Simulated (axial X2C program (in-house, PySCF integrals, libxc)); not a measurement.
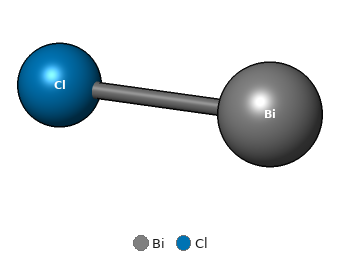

The molecule at the reference distance of 2.733 Å.

BiCl⁻: relativistic diatomic calculation

System: BiCl⁻, single determinant with M_S = 1/2 and |Λ| = 1.
Method: PBEsol, spin-free X2C-1e, Bi dyall-acv3z, Cl dyall-av3z (cores contracted) (axial X2C program (in-house, PySCF integrals, libxc)).

**Input file**
```
{"zs": [83, 17], "q": -1, "bas": ["dyall-acv3z", "dyall-av3z"], "levels": ["PBE0", "HF", "PBEsol"], "cc": true, "r0": 2.5, "thr": -1.0, "nmax": 90, "npts": 10, "nst": 2, "ntry": 6}
```

The line is the task of a batch: nuclear charges, charge, bases, the levels to run, a first guess of the distance and further settings. This report covers PBEsol without spin-orbit coupling. The log is that of the reference distance 2.733 Å.

Hardware: 1 thread of AMD EPYC (Zen 3), 24 GiB of memory available, shared host.

The run was one of a batch that the task file lists, launched with:
```bash
python <driver script> task.json out
```

**The program's output**
```
spin-free X2C-1e  PBEsol
basis functions 233  fitting functions 1225  grid points 5084
iter        total energy     max residual
   1     -21990.329503640     1.14e+00
   2     -21990.336931550     1.35e-02
   3     -21990.338319801     1.13e-01
   4     -21990.338461156     5.05e-03
   5     -21990.338594416     3.07e-02
   6     -21990.338609015     7.51e-03
   7     -21990.338610317     1.74e-03
   8     -21990.338610515     1.77e-03
   9     -21990.338610652     3.07e-04
  10     -21990.338610669     3.75e-04
  11     -21990.338610672     3.03e-05
  12     -21990.338610672     2.23e-05
  13     -21990.338610672     5.25e-06
converged
one-electron -30640.15724572  Coulomb 8801.75674739  exact exchange 0.00000000  xc functional -425.14303170  nuclear repulsion 273.20491936
```

**The points of the curve**

```
R (Å)    E (hartree)  dipole (D; origin at the first atom, positive when the second is positive)  highest filled (eV)  lowest empty (eV)
2.487  −21990.341328                                                                       −3.93                 1.15               1.15
2.569  −21990.342068                                                                       −4.49                 1.07               1.07
2.651  −21990.340973                                                                       −5.03                 0.99               0.99
2.733  −21990.338611                                                                       −5.57                 0.91               0.91
2.829  −21990.334811                                                                       −6.18                 0.82               0.82
```

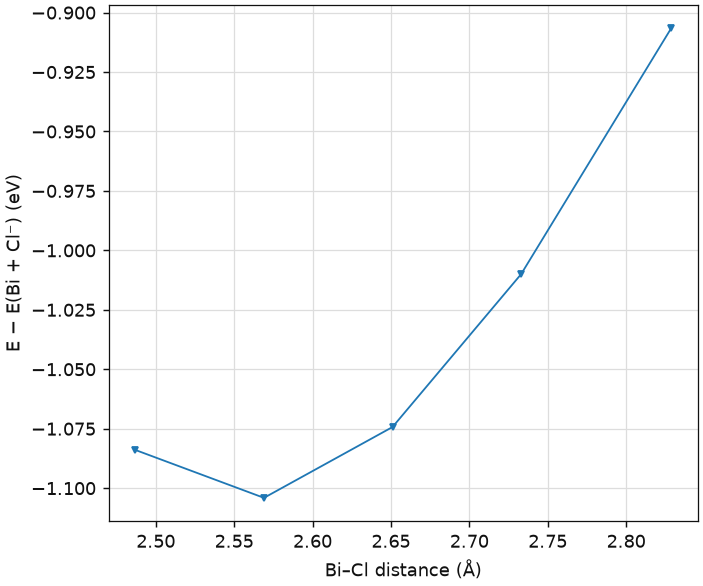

Energy at 5 bond lengths, for one set of occupations held fixed; the line joins the points. The lowest point is at 2.57 Å; the points are too few or too rough near it for spectroscopic constants. The lowest point lies 1.10 eV below Bi + Cl⁻.

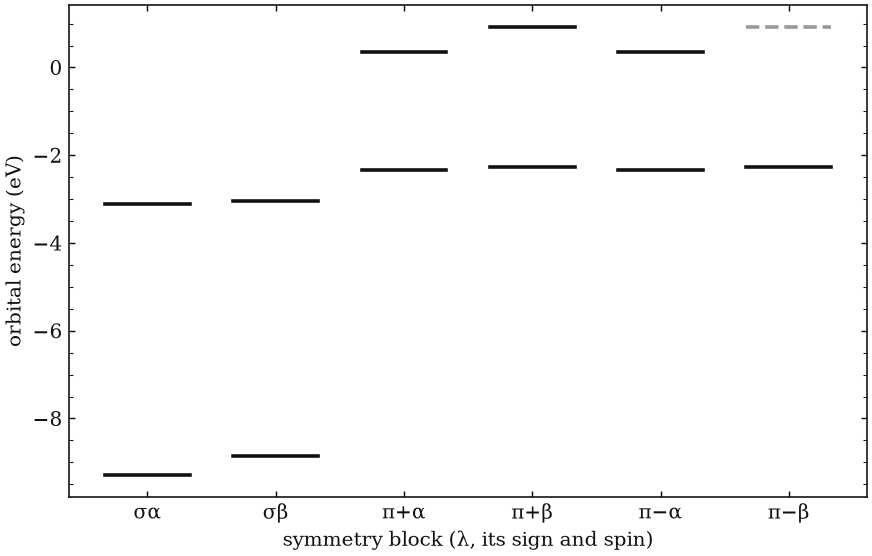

Orbital energies near the frontier at 2.73 Å, filled (solid) and empty (dashed); a label such as π−α means λ = −1 and α spin. The highest filled orbital (π+β; 90 % Bi p, 5 % Cl p) lies at 0.91 eV, the lowest empty one (π−β; 90 % Bi p, 5 % Cl p) at 0.91 eV. A filled level above zero is held only by the finite basis .

**Summary**

```
                    quantity                                      value
                     outcome  converged; a filled level lies above zero
largest ⟨S²⟩ along the curve                                       0.75
                   wall time                                      4.3 s
                 peak memory                                   0.91 GiB
```

**Remarks**

The highest filled level (PBEsol, up to 1.15 eV) lies above zero. That is common for anions, where the functional's self-interaction leaves the outer electrons unbound; only the finite basis holds them, so such levels depend on it. To bear in mind: 5 of the 10 points asked for were kept; the highest filled and lowest empty levels coincide, as for a half-filled degenerate pair.
